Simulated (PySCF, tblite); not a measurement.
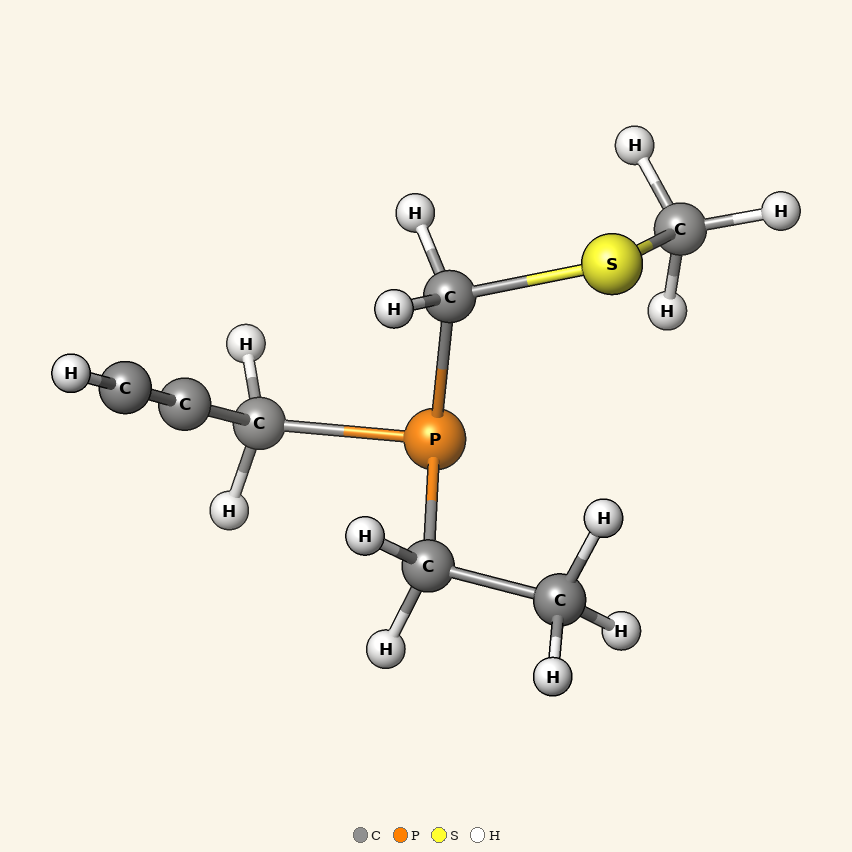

The geometry was computed by an optimisation with GFN2-xTB. A GFN2-xTB frequency run at this geometry shows a minimum.

What is the molecular formula?

C₇H₁₃PS, 22 atoms: 7 carbon, 13 hydrogen, 1 phosphorus and 1 sulfur.

Name some functional groups or characteristic bonds that it holds.

Among them: alkyne, thioether.

The parts below concern this one geometry. Atoms keep their numbers from picture to picture.

**Geometry**

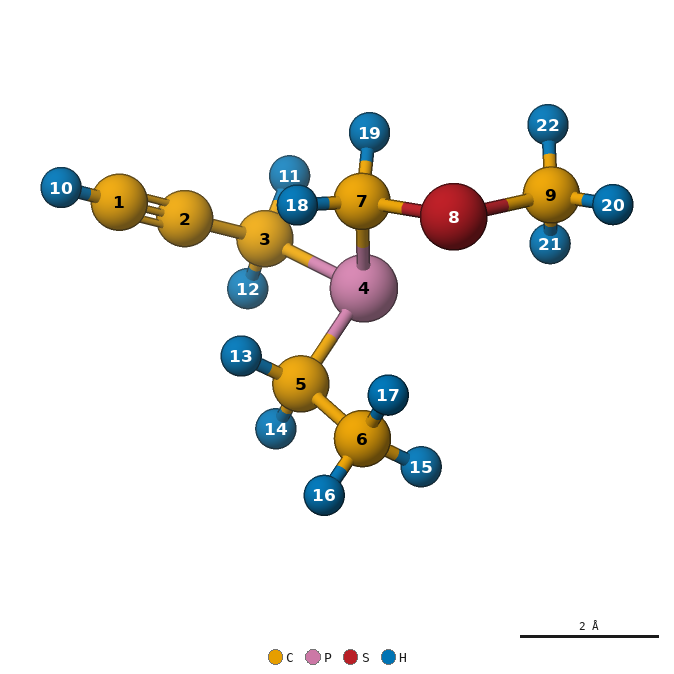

A GFN2-xTB frequency run at this geometry shows a minimum.

What is the geometry at C6?

C6 has 4 neighbours (C5 at 1.52, H15 at 1.09, H16 at 1.09, H17 at 1.09 Å); the arrangement is tetrahedral.

Describe the coordination of atom 1.

C1 has 2 neighbours (C2 at 1.20, H10 at 1.05 Å); the arrangement is linear.

Describe the coordination of atom 5.

C5 has 4 neighbours (P4 at 1.86, C6 at 1.52, H13 at 1.09, H14 at 1.10 Å); the arrangement is tetrahedral.

Describe the coordination of atom 4.

P4 has 3 neighbours (C3 at 1.88, C5 at 1.86, C7 at 1.87 Å); the arrangement is trigonal pyramidal.

What is the dihedral angle C3–P4–C7–S8?

177° in size, that is anti.

**Electronic properties**

A GFN2-xTB frequency run at this geometry shows a minimum. Properties computed with PBE0/pcSseg-1, gas phase (PySCF 2.14.0).

What does the calculation give?

- dipole moment: 1.08 D
- HOMO energy (Kohn–Sham orbital): −6.23 eV
- LUMO energy (Kohn–Sham orbital): 0.44 eV
- HOMO–LUMO gap: 6.67 eV

**NMR shielding**

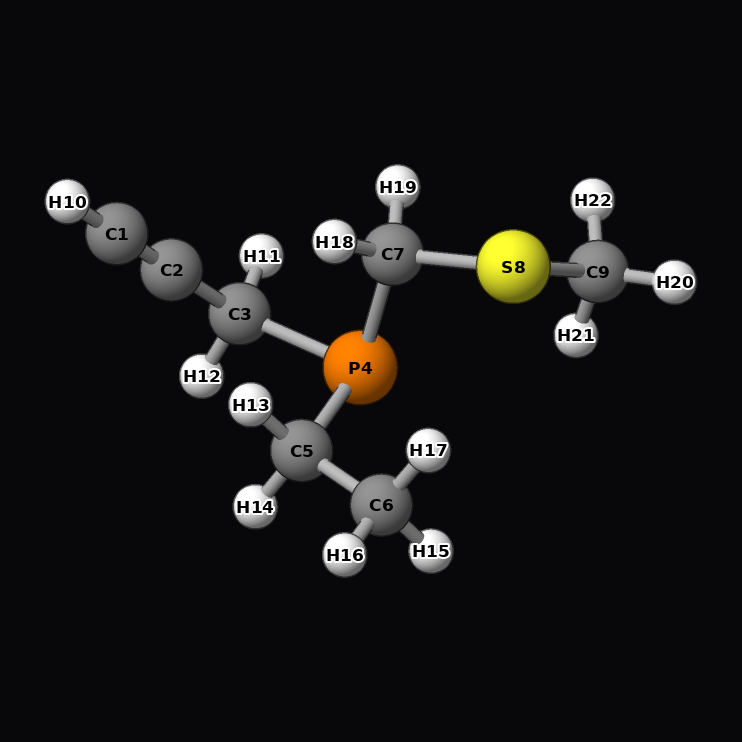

A GFN2-xTB frequency run at this geometry shows a minimum. Properties computed with GIAO PBE0/pcSseg-1 NMR shielding, non-relativistic, gas phase (PySCF 2.14.0). Principal shieldings σ11 ≤ σ22 ≤ σ33, span Ω = σ33 − σ11, skew κ = 3(σiso − σ22)/Ω.

Give the shielding tensors of the P atoms.

```csv
atom,σ11,σ22,σ33,σiso,Ω,κ
P4,360.6,409.9,418.6,396.4,58.0,−0.70
```

Shieldings and span in ppm.

**Charges**

The questions are on IAO charges. A GFN2-xTB frequency run at this geometry shows a minimum. Method: PBE0/pcSseg-1, gas phase (PySCF 2.14.0).

Which atom carries the highest charge (most positive or least negative)?

P4 (0.49 e).

And the lowest?

C7 (−0.53 e).

Give the IAO charges atom by atom.

```tsv
atom	value (e)
C1	−0.27
C2	−0.03
C3	−0.46
P4	0.49
C5	−0.43
C6	−0.42
C7	−0.53
S8	0.09
C9	−0.51
H10	0.20
H11	0.18
H12	0.18
H13	0.14
H14	0.14
H15	0.14
H16	0.14
H17	0.15
H18	0.16
H19	0.15
H20	0.17
H21	0.16
H22	0.15
```

**Quadrupole coupling**

A GFN2-xTB frequency run at this geometry shows a minimum. Electric field gradients from the ground-state density, PBE0/pcSseg-1 (PySCF 2.14.0), non-relativistic apart from any core potentials.

Give the largest field-gradient component, the quadrupole coupling constant and the asymmetry for 33S at S8 (Q = −67.81 mb), 2H at H10 (Q = 2.86 mb), 2H at H11 (Q = 2.86 mb), 2H at H12 (Q = 2.86 mb), 2H at H13 (Q = 2.86 mb).

```tsv
atom	V_zz (a.u.)	e²qQ/h (MHz)	η
S8	−3.135	50.0	0.59
H10	0.397	0.267	0.00
H11	0.300	0.201	0.02
H12	0.301	0.202	0.03
H13	0.297	0.200	0.01
```

The geometry is semi-empirical. Around P such bond lengths and angles can be off by a tenth of an ångström or more and by several degrees, and values that hang on the shape move with them.

Cost: one of the runs behind this, the PBE0/pcSseg-1 NMR shielding run (22 atoms in its input), took 2.1 min of wall time on one thread (processor not recorded).
